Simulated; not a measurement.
## Electronic structure of FH5N2Si in real space

Input

```
crystal:
  periodic: [false, false, false]
  atoms:
    - {symbol: F, position_ang: [-0.742811, -0.606203, 0.419495]}
    - {symbol: "N", position_ang: [-1.530993, 1.593839, 2.149200]}
    - {symbol: N, position_ang: [-2.749021, -0.715843, 2.186761]}
    - {symbol: Si, position_ang: [-1.835873, 0.518212, 0.967524]}
    - {symbol: H, position_ang: [-1.125626, 2.519644, 1.990585]}
    - {symbol: H, position_ang: [-2.799852, 0.586699, -0.190660]}
    - {symbol: H, position_ang: [-2.493925, -0.176171, 3.041852]}
    - {symbol: H, position_ang: [-2.351365, -1.665843, 2.219437]}
    - {symbol: H, position_ang: [-3.773639, -0.775155, 2.104199]}
basis:
  gaussian: {orbitals: def2-TZVPD}
hamiltonian: {xc: pbe0}
output: {forces: true, orbitals: {seedname: orbitals}}
```

Run with:

```sh
dft run input.yaml --threads 2 --pin off --max-ram 4350MiB --events-out events.jsonl --progress --plain --runs-dir runs
```

Geometry: PBE-D3(BJ)/def2-SVP.

All numbers below come from isolated molecule in a Gaussian basis; Kohn-Sham density functional theory, functional PBE0.

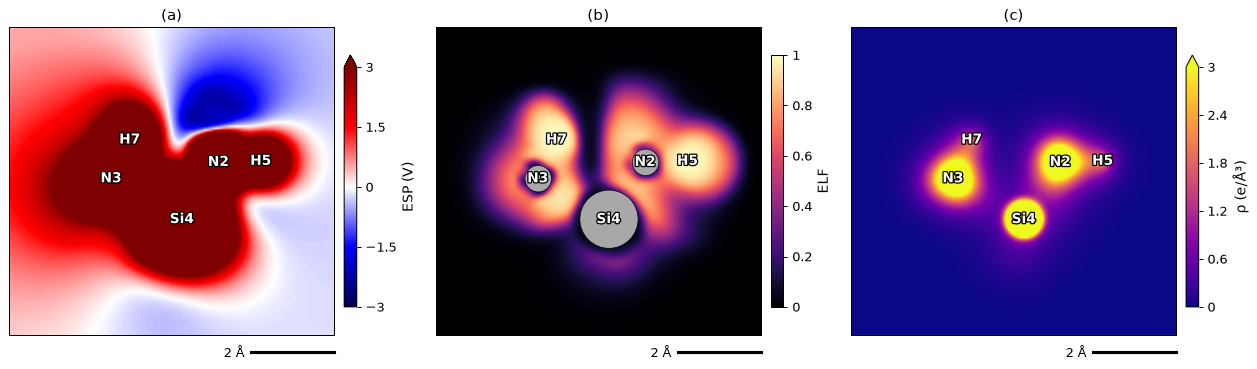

Figure 1. (a) electrostatic potential; (b) ELF; (c) total electron density on the plane of atoms N2, Si4 and N3. Grey discs cover the atomic cores in the ELF map.

**Read the bonding off the picture.**

Atoms in the plane: N, Si and H. Si–N (1.63 Å): ρ at the midpoint is about 1.3 e/Å³; the ELF peaks at about 0.85 between the atoms: a short, strongly polar bond. N–H (1.02 Å): ρ is about 2.7 e/Å³ halfway; the ELF climbs to about 1 towards the hydrogen, as it does in any bond to H: an ordinary covalent bond to hydrogen. The ELF also peaks beside N2, away from the bonds: lone-pair regions. In this plane, outside the dense part of the molecule, the potential is most negative (−2.3 V) near N2.

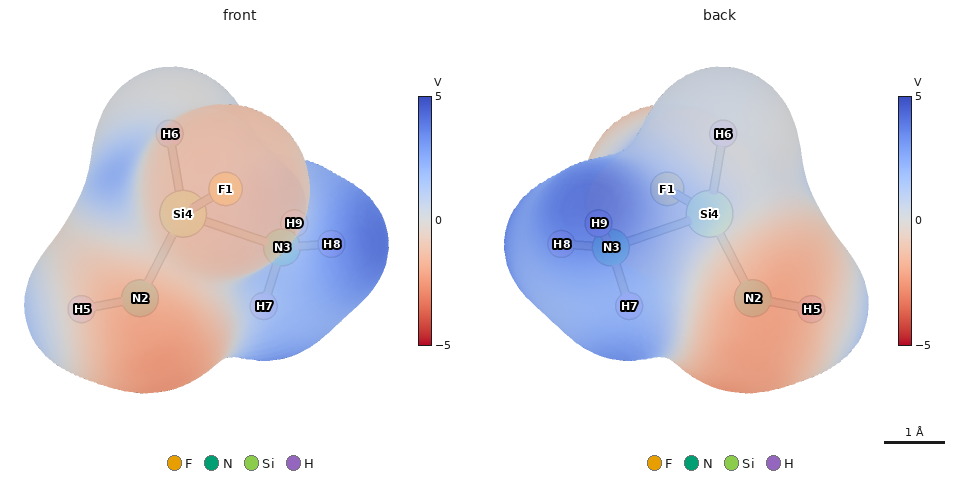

Figure 2. The molecular electrostatic potential painted on the density surface at 0.004 e/bohr³, seen from the front and from behind; red is negative and blue positive.

**Describe the electrostatic potential map.**

The most negative region (about −2.4 V, or −55 kcal/mol for a unit charge) lies over N2, the most positive (about +4.1 V, or +95 kcal/mol for a unit charge) over H8 and H9. N2 is a likely acceptor of a hydrogen bond.

**How polar is the molecule by this calculation?**

Its dipole moment is 4.84 D.

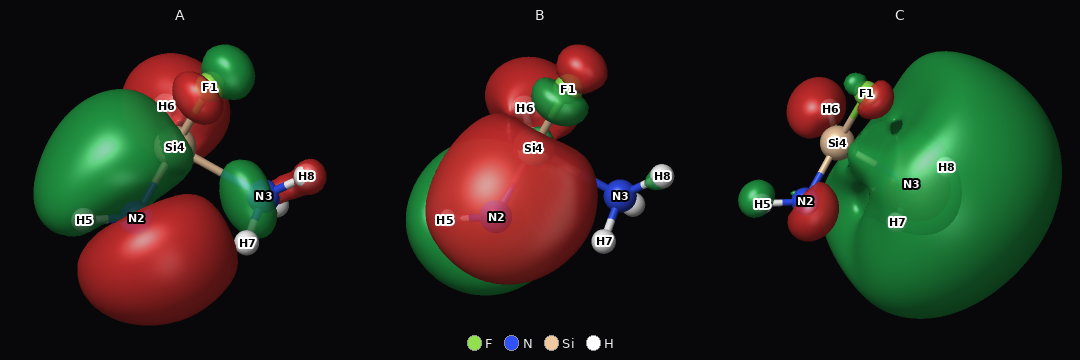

Figure 3. Three frontier orbitals at ±0.05 Å⁻³ᐟ² (green and red are the two phases), in no order.

**Which picture is the HOMO−1, the HOMO and the LUMO?**

A is the HOMO−1 (−6.88 eV). It lies mainly on N2 (about 65 %) and Si4 (about 20 %). B is the HOMO (−6.17 eV). It lies mainly on N2 (about 70 %) and Si4 (about 20 %). C is the LUMO (−0.54 eV). It lies mainly on H9 (about 30 %), H8 (about 25 %), N3 (about 15 %), H7 (about 10 %) and Si4 (about 10 %).

**What is the HOMO–LUMO gap?**

5.63 eV between the orbital energies.

Timing: the run behind this (9 atoms in its input) needed 5.4 s on 2 threads of Arm Neoverse V1. The host was shared, so the time is rough. The program was a development build.
